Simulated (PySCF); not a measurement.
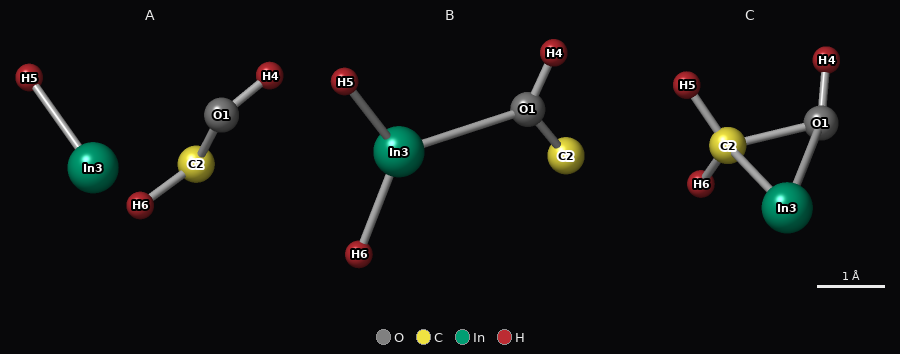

3 geometries from one relaxation of CH3InO, in shuffled order. A ball-and-stick model, seen at a tilt.

It is one of the separated reactants of a reaction.

Theory: RKS PBE-D4/def2-SVP, density fitting (PySCF 2.14.0). 

Put them in the order of the run, from the start to the converged end.

Answer. B, A, C. They are steps 0, 44, 88, at +656.9 kJ/mol, +282.9 kJ/mol relative to the last. C2 moves most after the best rigid fit: 2.40 Å. Largest moves by element: C 2.40 Å, In 2.10 Å, H 1.61 Å, O 0.27 Å. Some distances before and after: C2–H5 4.496 → 1.112 Å, C2–H6 3.682 → 1.112 Å, In3–H6 1.723 → 3.083 Å, In3–H5 1.731 → 2.979 Å. New bonds form, among them: C2–H5 (4.50 → 1.11 Å), C2–H6 (3.68 → 1.11 Å). Bonds break, among them: In3–H5 (1.73 → 2.98 Å), In3–H6 (1.72 → 3.08 Å). Among the angles between lasting bonds that change: C2–O1–In3 121.1° → 63.6°, In3–O1–H4 120.2° → 132.6°, C2–O1–H4 118.7° → 109.8°. The energy falls by 656.9 kJ/mol in 88 geometry steps.

The PySCF run behind this (6 atoms in its input) took 7.5 min on 2 threads of Intel Xeon at 2.6 GHz. The host was shared with other jobs.
